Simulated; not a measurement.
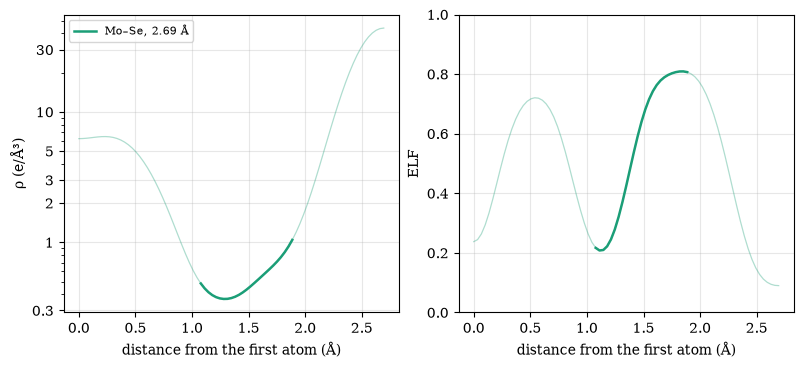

Figure 1: MoSe. Valence electron density and electron localisation function along straight lines between neighbouring atoms. Thin, pale parts lie inside the atomic spheres.

Space group F-43m (the run itself found R3m); started from the zinc blende prototype, which need not be the ambient phase; not relaxed (largest force 0.5 eV/Å); the SCF solution may not be the lowest one; Hubbard U of 4.38 eV on Mo d only; the program warned that another magnetic order may lie lower; spin-polarised.

Level of theory: DFT r2SCAN+U, scalar-relativistic, plane waves, PAW.

The density is the valence pseudo-density of a PAW calculation; it isn't the true density close to the nuclei.

**What can be read from the curves?**

Mo–Se (2.69 Å): the density is about 0.37 e/Å³ at the midpoint; the ELF is about 0.40 at the midpoint.

Run time: a run of the r2SCAN+U single point behind this (4 atoms in its input) took 79 s (wall time) on one thread of Intel Xeon 6975P-C (Granite Rapids), with a peak memory of 1.6 GiB. The host was shared, so the time is rough. The program was a development build.
